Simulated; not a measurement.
**Geometry relaxation, with input and output: SiH4OF4 (part 1 of 2)**

The run: geometry relaxation of SiH4OF4. Method and program: UKS CAM-B3LYP/STO-3G.

The input holds or restrains some coordinates. It belongs to a series of runs on one base structure; here: pulled along the bonds that form and break, towards end B. Figures and captions count atoms from 1; the log counts them from 0 in places.

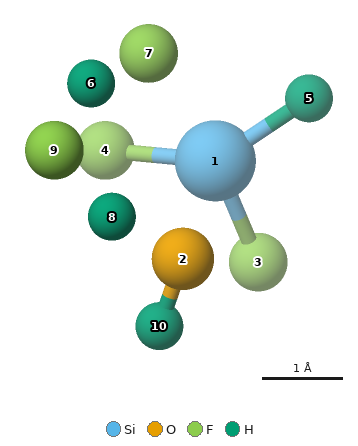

**Figure 1.** The starting structure (ball-and-stick view, seen at a tilt; atoms are numbered from 1 in the order of the input). Bond lengths as drawn: F–Si 1.59 to 1.61 Å, H–O 0.96 Å and H–Si 1.42 Å.

### Results in brief

```csv
quantity,value
outcome,converged under the restraints of the input
total energy,−20573.0902 eV
mean-field energy,−20573.0902 eV
"largest force (length of the vector) at the end, held atoms and coordinates included",2.705 eV/Å
hardware,"1 thread of Arm Neoverse N1, 16 GiB of memory available, shared host"
wall time,2.5 min
peak memory,0.17 GiB
```

### Input
```yaml
crystal:
  periodic: [false, false, false]
  atoms:
    - { symbol: Si, position_ang: [-0.6609, 0.4718, -0.8819] }
    - { symbol: O, position_ang: [0.6064, -1.0355, -0.2741] }
    - { symbol: F, position_ang: [-1.287, -0.5133, -1.9908] }
    - { symbol: F, position_ang: [-1.8889, 0.3985, 0.1201] }
    - { symbol: H, position_ang: [-0.0248, 1.4681, -1.674] }
    - { symbol: H, position_ang: [0.7358, 0.757, 1.5115] }
    - { symbol: F, position_ang: [0.2145, 1.4088, 0.6527] }
    - { symbol: H, position_ang: [0.9769, -0.8307, 0.925] }
    - { symbol: F, position_ang: [1.1862, -0.2574, 1.9604] }
    - { symbol: H, position_ang: [0.1417, -1.8672, -0.3489] }
magnetization:
  spin_polarized: true
basis:
  gaussian: { orbitals: STO-3G }
hamiltonian:
  xc: cam_b3lyp
relax:
  f_tol: 0.15
  max_steps: 25
  restrain:
    - { distance: [0, 6], at: 1.68, k: 30.0 }
    - { distance: [5, 8], at: 0.88, k: 30.0 }
    - { distance: [7, 1], at: 0.97, k: 30.0 }
    - { distance: [0, 1], at: 3.07, k: 30.0 }
    - { distance: [5, 6], at: 2.18, k: 30.0 }
    - { distance: [7, 8], at: 2.18, k: 30.0 }
```

Launched with:
```bash
dft run input.yaml --threads 1 --pin off --max-ram 2048MiB --backend cpu --events-out ev --progress --plain --runs-dir out
```

### The program's output
```
The last accepted step is kept in [file] (removed where the run ends without a failure and the disk answers)
Engine: dft, aarch64-unknown-linux-gnu
Functional definition: CAM-B3LYP
  parameter alpha = 0.19
  parameter beta = 0.46
  parameter omega = 0.33/bohr
  parameter ac = 0.81
  exchange = (1 - alpha - beta)*b88_x + beta*b88_x_sr(omega) + alpha*exact_x + beta*exact_x_lr(omega)
  correlation = (1 - ac)*vwn5_c + ac*lyp_c
558 factors; integrals over basis functions are off by at most 8.2e-6 eV
191 factors; integrals over basis functions are off by at most 5.6e-7 eV
mean field evaluation 1: about -20569.6533 eV, gradient 2.3e1 eV
mean field evaluation 2: about -20572.5644 eV, gradient 1.3e1 eV
mean field evaluation 4: about -20573.7152 eV, gradient 2.9e-1 eV
mean field evaluation 8: about -20573.7137 eV, gradient 5.5e-3 eV
mean field -20573.71367175 eV, -756.0700320729 hartree, gradient 2.0e-5 eV, S^2 0.000000; 0 other end points of the search recorded, 0 dependent functions left out
the calculation of the forces begins
reference -20573.71375151 eV, -756.0700350039 hartree; 31, 31 occupied and 7, 7 virtual orbitals, 558 factors
relax step   1: F+E_penalty+E_count = -20573.71367175 eV  Δ(F+E_penalty+E_count) = +0.000e0 eV  max|allowed force component| = 5.959e0 eV/Å  E_restraint = 48.51063915 eV  max|allowed force component, restraints' pulls added| = 3.401e1 eV/Å  Δτ_max = 0.0000 Å  (24 SCF iters, accepted)
  distance Si 0 - F 6 = 1.9998 Å
  distance H 5 - F 8 = 1.1972 Å
  distance H 7 - O 1 = 1.2716 Å
  distance Si 0 - O 1 = 2.0609 Å
  distance H 5 - F 6 = 1.1976 Å
  distance H 7 - F 8 = 1.2019 Å
these checks for a lower state are left out or cut short: starts, cluster_reference, orbital_swaps, neighbouring_geometries, increment
558 factors; integrals over basis functions are off by at most 6.6e-6 eV
191 factors; integrals over basis functions are off by at most 5.5e-7 eV
mean field evaluation 16: about -20572.3948 eV, gradient 1.3e0 eV
mean field -20572.42543750 eV, -756.0226903373 hartree, gradient 1.0e-5 eV, S^2 0.000000; 0 other end points of the search recorded, 0 dependent functions left out
[... from here on the field's lines of each further geometry are left out, up to the last ...]
relax step   2: F+E_penalty+E_count = -20572.42543750 eV  Δ(F+E_penalty+E_count) = +1.288e0 eV  max|allowed force component| = 3.975e0 eV/Å  E_restraint = 21.20284388 eV  max|allowed force component, restraints' pulls added| = 1.930e1 eV/Å  Δτ_max = 0.1948 Å  (32 SCF iters, accepted)
relax step   3: F+E_penalty+E_count = -20570.45481976 eV  Δ(F+E_penalty+E_count) = +1.971e0 eV  max|allowed force component| = 7.001e0 eV/Å  E_restraint = 4.35949032 eV  max|allowed force component, restraints' pulls added| = 1.103e1 eV/Å  Δτ_max = 0.1930 Å  (30 SCF iters, accepted)
relax step   4: F+E_penalty+E_count = -20570.60645713 eV  Δ(F+E_penalty+E_count) = -1.516e-1 eV  max|allowed force component| = 4.105e0 eV/Å  E_restraint = 0.44740759 eV  max|allowed force component, restraints' pulls added| = 3.424e0 eV/Å  Δτ_max = 0.1910 Å  (33 SCF iters, accepted)
relax step   5: F+E_penalty+E_count = -20571.01481754 eV  Δ(F+E_penalty+E_count) = -4.084e-1 eV  max|allowed force component| = 2.103e0 eV/Å  E_restraint = 0.13619878 eV  max|allowed force component, restraints' pulls added| = 9.832e-1 eV/Å  Δτ_max = 0.1950 Å  (28 SCF iters, accepted)
relax step   6: F+E_penalty+E_count = -20571.45080443 eV  Δ(F+E_penalty+E_count) = -4.360e-1 eV  max|allowed force component| = 1.898e0 eV/Å  E_restraint = 0.12502142 eV  max|allowed force component, restraints' pulls added| = 9.194e-1 eV/Å  Δτ_max = 0.1949 Å  (25 SCF iters, accepted)
relax step   7: F+E_penalty+E_count = -20571.93089531 eV  Δ(F+E_penalty+E_count) = -4.801e-1 eV  max|allowed force component| = 1.922e0 eV/Å  E_restraint = 0.12716504 eV  max|allowed force component, restraints' pulls added| = 1.318e0 eV/Å  Δτ_max = 0.2000 Å  (29 SCF iters, accepted)
relax step   8: F+E_penalty+E_count = -20572.29169823 eV  Δ(F+E_penalty+E_count) = -3.608e-1 eV  max|allowed force component| = 2.226e0 eV/Å  E_restraint = 0.10359157 eV  max|allowed force component, restraints' pulls added| = 6.599e-1 eV/Å  Δτ_max = 0.1950 Å  (29 SCF iters, accepted)
relax step   9: F+E_penalty+E_count = -20572.39405503 eV  Δ(F+E_penalty+E_count) = -1.024e-1 eV  max|allowed force component| = 2.091e0 eV/Å  E_restraint = 0.10889288 eV  max|allowed force component, restraints' pulls added| = 4.671e-1 eV/Å  Δτ_max = 0.1732 Å  (25 SCF iters, accepted)
relax step  10: F+E_penalty+E_count = -20572.49530160 eV  Δ(F+E_penalty+E_count) = -1.012e-1 eV  max|allowed force component| = 2.041e0 eV/Å  E_restraint = 0.11898671 eV  max|allowed force component, restraints' pulls added| = 1.067e0 eV/Å  Δτ_max = 0.1986 Å  (25 SCF iters, accepted)
relax step  11: F+E_penalty+E_count = -20572.58348201 eV  Δ(F+E_penalty+E_count) = -8.818e-2 eV  max|allowed force component| = 2.158e0 eV/Å  E_restraint = 0.11903720 eV  max|allowed force component, restraints' pulls added| = 1.346e0 eV/Å  Δτ_max = 0.1952 Å  (25 SCF iters, accepted)
relax step  12: F+E_penalty+E_count = -20572.68782173 eV  Δ(F+E_penalty+E_count) = -1.043e-1 eV  max|allowed force component| = 1.108e0 eV/Å  E_restraint = 0.18363177 eV  max|allowed force component, restraints' pulls added| = 1.792e0 eV/Å  Δτ_max = 0.1926 Å  (30 SCF iters, accepted)
relax step  13: F+E_penalty+E_count = -20572.72685636 eV  Δ(F+E_penalty+E_count) = -3.903e-2 eV  max|allowed force component| = 1.676e0 eV/Å  E_restraint = 0.12856596 eV  max|allowed force component, restraints' pulls added| = 6.995e-1 eV/Å  Δτ_max = 0.1999 Å  (30 SCF iters, accepted)
relax step  14: F+E_penalty+E_count = -20572.78167457 eV  Δ(F+E_penalty+E_count) = -5.482e-2 eV  max|allowed force component| = 1.872e0 eV/Å  E_restraint = 0.12622398 eV  max|allowed force component, restraints' pulls added| = 4.222e-1 eV/Å  Δτ_max = 0.2000 Å  (30 SCF iters, accepted)
relax step  15: F+E_penalty+E_count = -20572.87376094 eV  Δ(F+E_penalty+E_count) = -9.209e-2 eV  max|allowed force component| = 1.051e0 eV/Å  E_restraint = 0.17442489 eV  max|allowed force component, restraints' pulls added| = 1.934e0 eV/Å  Δτ_max = 0.1951 Å  (25 SCF iters, accepted)
relax step  16: F+E_penalty+E_count = -20573.03092876 eV  Δ(F+E_penalty+E_count) = -1.572e-1 eV  max|allowed force component| = 9.579e-1 eV/Å  E_restraint = 0.22648465 eV  max|allowed force component, restraints' pulls added| = 2.203e0 eV/Å  Δτ_max = 0.1934 Å  (30 SCF iters, accepted)
relax step  17: F+E_penalty+E_count = -20573.01245077 eV  Δ(F+E_penalty+E_count) = +1.848e-2 eV  max|allowed force component| = 2.741e0 eV/Å  E_restraint = 0.25279289 eV  max|allowed force component, restraints' pulls added| = 3.913e0 eV/Å  Δτ_max = 0.1959 Å  (31 SCF iters, rejected (line search))
relax step  18: F+E_penalty+E_count = -20573.07599633 eV  Δ(F+E_penalty+E_count) = -4.507e-2 eV  max|allowed force component| = 2.041e0 eV/Å  E_restraint = 0.15324723 eV  max|allowed force component, restraints' pulls added| = 8.183e-1 eV/Å  Δτ_max = 0.0954 Å  (25 SCF iters, accepted)
relax step  19: F+E_penalty+E_count = -20573.07368647 eV  Δ(F+E_penalty+E_count) = +2.310e-3 eV  max|allowed force component| = 2.626e0 eV/Å  E_restraint = 0.13798624 eV  max|allowed force component, restraints' pulls added| = 5.284e-1 eV/Å  Δτ_max = 0.0999 Å  (24 SCF iters, accepted)
relax step  20: F+E_penalty+E_count = -20573.08274212 eV  Δ(F+E_penalty+E_count) = -9.056e-3 eV  max|allowed force component| = 2.748e0 eV/Å  E_restraint = 0.13171790 eV  max|allowed force component, restraints' pulls added| = 2.051e-1 eV/Å  Δτ_max = 0.0366 Å  (26 SCF iters, accepted)
the calculation of the forces begins
reference -20573.09023559 eV, -756.0471212164 hartree; 31, 31 occupied and 7, 7 virtual orbitals, 563 factors
relax step  21: F+E_penalty+E_count = -20573.09015715 eV  Δ(F+E_penalty+E_count) = -7.415e-3 eV  max|allowed force component| = 2.684e0 eV/Å  E_restraint = 0.13672648 eV  max|allowed force component, restraints' pulls added| = 1.132e-1 eV/Å  Δτ_max = 0.0269 Å  (27 SCF iters, accepted)
```

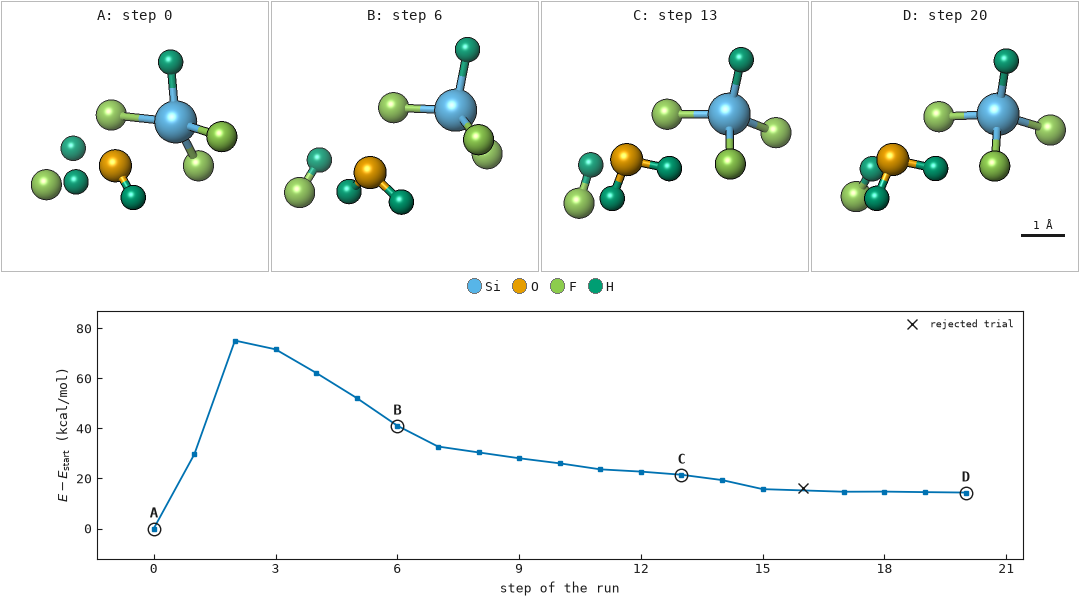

**Figure 2.** Frames of the restrained relaxation (ball-and-stick view, seen at a tilt) above the curves, on which the letters mark them (the first geometry is step 0 here and step 1 in the log).

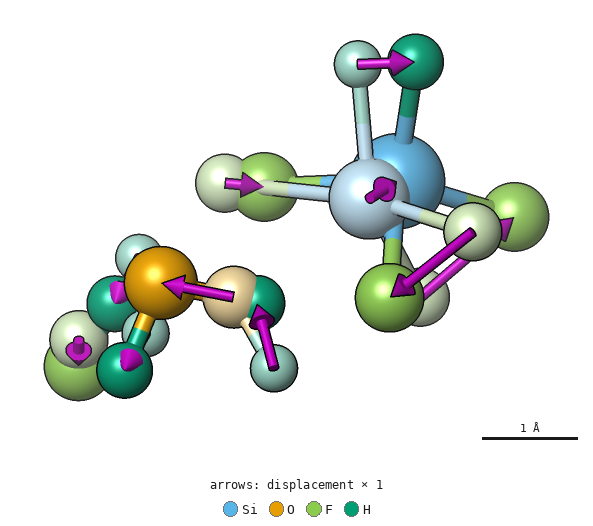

**Figure 3.** Start (faint) and end (solid) with the displacements as pink arrows, at true length (ball-and-stick view, seen at a tilt). The two geometries are laid on each other by the best rigid fit. The energy rises by 14.4 kcal/mol in 20 geometry steps. Largest force component: 6 eV/Å at the start, 2.7 eV/Å at the end. The line search rejected the trial step at point 16 (counted from 0) and went back. The atom that moves furthest after the best rigid fit is F4 (1.34 Å). By element the largest moves are F 1.34 Å, H 0.99 Å, O 0.78 Å, Si 0.53 Å. Distances before and after: Si1–F7 2.000 → 1.646 Å, O2–H8 1.272 → 1.000 Å, H6–F9 1.197 → 0.962 Å, O2–H10 0.956 → 1.035 Å. Among the angles that change: F3–Si1–F7 170.2° → 106.5°, H5–Si1–F7 84.5° → 113.3°, F4–Si1–F7 82.9° → 108.9°. (Atoms are counted from 1 in the order of the input.)

```
  distance Si 0 - F 6 = 1.6457 Å
  distance H 5 - F 8 = 0.9618 Å
  distance H 7 - O 1 = 0.9997 Å
  distance Si 0 - O 1 = 3.0790 Å
  distance H 5 - F 6 = 2.1794 Å
  distance H 7 - F 8 = 2.1967 Å
563 factors; integrals over basis functions are off by at most 9.9e-6 eV
191 factors; integrals over basis functions are off by at most 6.0e-7 eV
mean field -20573.09015715 eV, -756.0471183339 hartree, gradient 1.0e-5 eV, S^2 0.000000; 1 other end points of the search recorded, 0 dependent functions left out
the calculation of the forces begins
reference -20573.09023559 eV, -756.0471212164 hartree; 31, 31 occupied and 7, 7 virtual orbitals, 563 factors
Total energy: -20573.09023559 eV, -756.0471212164 hartree
Atom 0 at    -0.994217     0.888014    -0.868231 Å, force     0.333275     0.481256     0.713327 eV/Å
Atom 1 at     1.286066    -0.972798     0.036305 Å, force     0.209043     0.477500    -0.523135 eV/Å
Atom 2 at    -0.986838    -0.764182    -0.827182 Å, force     0.017325     0.011580     0.036657 eV/Å
Atom 3 at    -2.534292     1.317860    -0.629088 Å, force     0.007799    -0.004701    -0.009692 eV/Å
Atom 4 at    -0.480652     1.340502    -2.139332 Å, force     0.012787    -0.003752     0.007819 eV/Å
Atom 5 at     1.131542    -0.151882     1.343878 Å, force     0.225433     0.247964    -2.323489 eV/Å
Atom 6 at    -0.095185     1.391517     0.414924 Å, force    -0.531471    -0.348326    -0.778906 eV/Å
Atom 7 at     1.321531    -1.721536     0.697770 Å, force     0.088450    -0.943188     0.223651 eV/Å
Atom 8 at     1.028912    -0.243015     2.295851 Å, force    -0.319884     0.103756     2.684321 eV/Å
Atom 9 at     0.323033    -1.084378    -0.324893 Å, force    -0.042758    -0.022089    -0.030554 eV/Å
Dipole moment:    -0.417770     0.019953    -0.659795 e Å
```

### Trajectory as extended XYZ (Å, eV, eV/Å), 21 frames, from step=1 to step=21
```
10
Properties=species:S:1:pos:R:3:forces:R:3 step=1 energy=-20573.71367
Si   -0.6609    0.4718   -0.8819    4.3542  -1.9046   3.0469
O     0.6064   -1.0355   -0.2741    0.8762   5.9590   1.1531
F    -1.2870   -0.5133   -1.9908   -0.1561  -0.5216  -0.7552
F    -1.8889    0.3985    0.1201   -1.4578   0.3532   1.0453
H    -0.0248    1.4681   -1.6740    0.0607   0.6110  -0.3621
H     0.7358    0.7570    1.5115   -0.4476  -0.7313  -1.2612
F     0.2145    1.4088    0.6527   -0.0165  -1.6487  -0.2668
H     0.9769   -0.8307    0.9250   -0.3743   0.6091  -0.1966
F     1.1862   -0.2574    1.9604   -0.9105   0.3259  -2.2649
H     0.1417   -1.8672   -0.3489   -1.9282  -3.0520  -0.1384
10
Properties=species:S:1:pos:R:3:forces:R:3 step=2 energy=-20572.42544
Si   -0.7329    0.5981   -0.8962    3.9752  -0.9914   3.3308
O     0.7568   -1.1486   -0.2239   -0.3014   3.6401  -0.9915
F    -1.2802   -0.4973   -1.9828    0.3862   0.0012   0.2390
F    -1.9237    0.4163    0.1391   -1.8658  -0.0323   0.6465
H    -0.0259    1.5023   -1.6890    0.0228   1.0633  -1.6185
H     0.7979    0.6641    1.6108   -0.6129   0.4068  -0.9806
F     0.1243    1.4542    0.5000    0.0631  -2.6016  -0.2728
H     0.9534   -0.9143    0.8002   -0.2809  -0.2601   0.7955
F     1.2036   -0.1671    2.0822   -0.8045  -0.1272  -2.1481
H     0.1265   -1.9075   -0.3403   -0.5819  -1.0988   0.9998
```
